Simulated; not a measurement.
System ThTeO (space group P4/nmm, No. 129); source of the atomic positions: the geometry relaxed at fixed volume with DFT PBE, scalar-relativistic, plane waves, PAW.

```cif
data_structure
_symmetry_space_group_name_H-M 'P4/nmm:1'
_symmetry_Int_Tables_number 129
_cell_length_a 4.0385
_cell_length_b 4.0385
_cell_length_c 9.0228
_cell_angle_alpha 90.000
_cell_angle_beta 90.000
_cell_angle_gamma 90.000
_cell_volume 147.15
loop_
_atom_site_label
_atom_site_type_symbol
_atom_site_symmetry_multiplicity
_atom_site_Wyckoff_symbol
_atom_site_fract_x
_atom_site_fract_y
_atom_site_fract_z
_atom_site_occupancy
Th1 Th 2 c 0.50000 0.00000 0.14622 1
O1 O 2 a 0.00000 0.00000 0.00000 1
Te1 Te 2 c 0.50000 0.00000 0.67211 1
```

Bonds are taken as O–Th below 2.7 Å and Te–Th below 3.7 Å. Simplification: prune 0- and 1-connected atoms, fold 2-connected ones into links.

Derive the underlying net.

The result is a trinodal (4,4,8)-connected, two-periodic (layers) net: O is a 4-connected node; Te is a 4-connected node; Th is an 8-connected node, in the ratio 1:1:1. The layers lie parallel to (001).

```tsv
node	links	point symbol	coordination sequence
O	4	4⁶	4 20 20 56 36 88
Te	4	4⁴·6²	4 20 21 60 36 88
Th	8	4¹⁶·6¹²	8 12 41 28 72 44
```

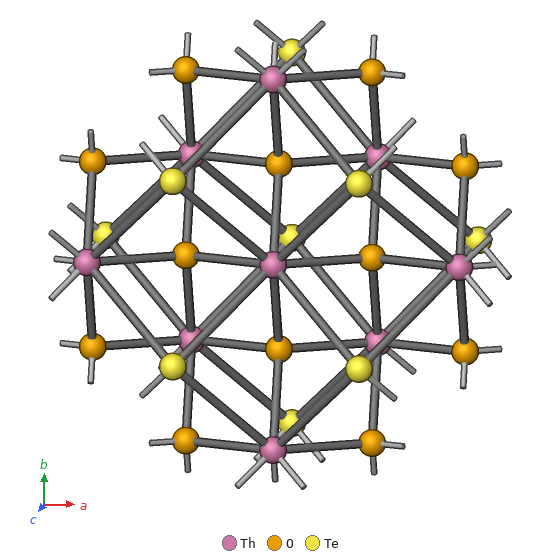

Nodes are coloured by topological kind. One layer is drawn. Edges to nodes outside the piece are drawn as stubs.

Time and hardware: the PBE fixed-volume relaxation behind this (6 atoms in its input) took 11 s of wall time on 8 threads of Arm Neoverse V1, with a peak memory of 0.75 GiB. Command: `dft run input.yaml --threads 8 --pin off --max-ram 12288MiB --backend cpu --events-out ev --progress --plain --runs-dir out`. The host was shared with other jobs. The program was a development build.
